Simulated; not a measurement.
# Calculations on TaH$_{2}$SCl$_{4}$F

**1. Relaxation**

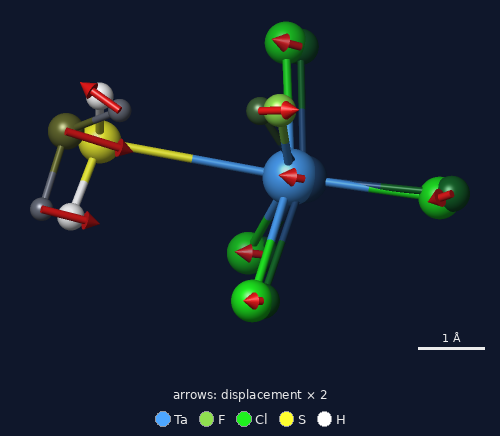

A relaxation of TaH₂SCl₄F. The starting structure is drawn faded, the final one solid; red arrows show the displacements, magnified 2 times. The two geometries are superimposed by the best rigid fit.

A ball-and-stick model, seen at a tilt.

The run was meant to prepare an end point of a later path (reaction) calculation, from a guessed geometry; whether the relaxed structure still is that end point isn't judged here.

These are results of an electronic-structure code, RHF/def2-SVP, not measurements.

Input file:
```yaml
crystal:
  periodic: [false, false, false]
  atoms:
    - { symbol: Ta, position_ang: [-0.312452, 0.213107, 0.16533] }
    - { symbol: F, position_ang: [1.574209, 0.166863, 0.418043] }
    - { symbol: Cl, position_ang: [-0.42165, 0.639438, 2.459805] }
    - { symbol: Cl, position_ang: [0.151847, -0.77749, -1.90988] }
    - { symbol: Cl, position_ang: [-0.92278, 2.265786, -0.581558] }
    - { symbol: Cl, position_ang: [-2.241205, -1.050483, 0.314288] }
    - { symbol: S, position_ang: [1.423569, -2.841935, 1.305068] }
    - { symbol: H, position_ang: [1.432805, -3.493952, 0.13979] }
    - { symbol: H, position_ang: [2.216857, -1.816535, 0.860415] }
basis:
  gaussian: { orbitals: def2-SVP }
hamiltonian:
  xc: hf
relax:
  f_tol: 0.03
  max_steps: 50
output:
  orbitals: {}
```

Run as
```bash
dft run input.yaml --threads 4 --pin off --max-ram 5120MiB --backend cpu --events-out ev --progress --plain --runs-dir out
```

**What happened in the run?**

Over 7 accepted moves (9 points after the start) the energy falls by 0.307 eV. Largest force component: 0.99 eV/Å at the start, 0.02 eV/Å at the end. The line search rejected the trial steps at points 5, 8 of the run, counted from 0. S7 moves most after the best rigid fit: 0.57 Å. By element the largest moves are S 0.57 Å, H 0.48 Å, F 0.36 Å, Cl 0.26 Å, Ta 0.21 Å. Near-neighbour distances that change, for instance: Ta1–S7 3.694 → 2.949 Å, Ta1–Cl6 2.311 → 2.345 Å, S7–H9 1.371 → 1.337 Å, Ta1–F2 1.904 → 1.878 Å. New bonds form, among them: Ta1–S7 (3.69 → 2.95 Å). Among the angles between lasting bonds that change: F2–Ta1–Cl6 143.6° → 158.7°, F2–Ta1–Cl5 109.4° → 100.1°, Cl5–Ta1–Cl6 107.0° → 101.2°. Cost: 28 s on 4 threads of Arm Neoverse V2 (shared host), peak memory 0.48 GiB.

Limits of the set-up: Hartree-Fock leaves out electron correlation.

**2. Relaxation**

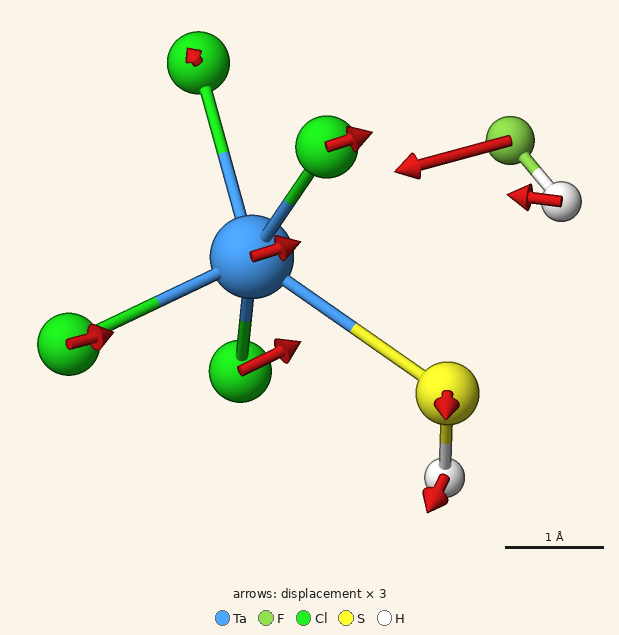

This is a relaxation of TaH$_{2}$SCl$_{4}$F. The starting structure is drawn; red arrows show the displacements, 3 times their true length. The two geometries are superimposed by the best rigid fit.

Style: ball-and-stick. Shown from a free direction.

The run was meant to prepare an end point of a later path (reaction) calculation, from a guessed geometry; whether the relaxed structure still is that end point isn't judged here.

Theory: RHF/def2-SVP. Settings: no spin polarisation; force threshold 0.03 eV/Å; at most 50 steps.

### Atoms of which element are displaced furthest, and by how much?

Fluorine: up to 0.43 Å, against 0.25 Å for chlorine.

### What happened in the run?

The F atom moves most after the best rigid fit: 0.43 Å. Largest moves by element: F 0.43 Å, Cl 0.25 Å, H 0.19 Å, Ta 0.19 Å, S 0.12 Å. Some distances before and after: F–Ta 3.127 → 2.518 Å, H–Ta 3.301 → 2.953 Å, Cl–Ta 2.308 → 2.331 Å, S–Ta 2.485 → 2.464 Å. New bonds form, among them: F–Ta (3.13 → 2.52 Å). Bond angles that change, for instance: Cl–Ta–S 139.6° → 151.1°, Cl–Ta–Cl 109.2° → 103.4°, Cl–Ta–S 111.2° → 105.5°. After 7 accepted moves (10 points after the start) the energy has fallen by 0.082 eV. The largest force component goes from 0.41 to 0.018 eV/Å. The line search rejected the trial steps at points 1, 5, 9 of the run, counted from 0.

Limits of the set-up: the start holds two separate molecules, 2.6 Å apart at their closest, whose relative position is a soft coordinate and is computed without a dispersion correction; Hartree-Fock leaves out electron correlation.

**3. Path**

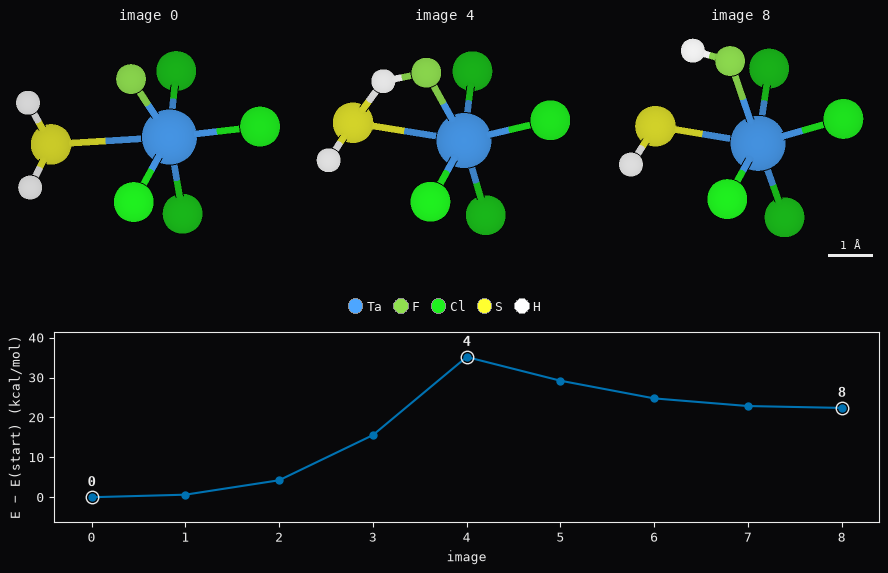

NEB run on TaH2SCl4F. Images are numbered from 0 (start) to 8 (end). Style: ball-and-stick. Shown at a tilt.

These are results of an electronic-structure code, RHF/def2-SVP, not measurements. Settings: 7 movable images; climbing image; force threshold 0.05 eV/Å; iteration limit 60; starting path through a guess of the saddle point.

Q: Describe the mechanism and the energy profile.

A: Forward barrier 35.1 kcal/mol, backward barrier 12.8 kcal/mol, with image 4 at the top; the reaction energy is +22.4 kcal/mol. A hydrogen atom shifts from one atom to another. Breaking: H–S (1.34 → 2.68 Å). Forming: F–H (2.76 → 0.91 Å). The band converged in 22 iterations, with a climbing image at the top. At the top, the vibrational analysis gives one imaginary mode (1477i cm⁻¹), as a transition state must have.

Limits of the set-up: Hartree-Fock leaves out electron correlation.
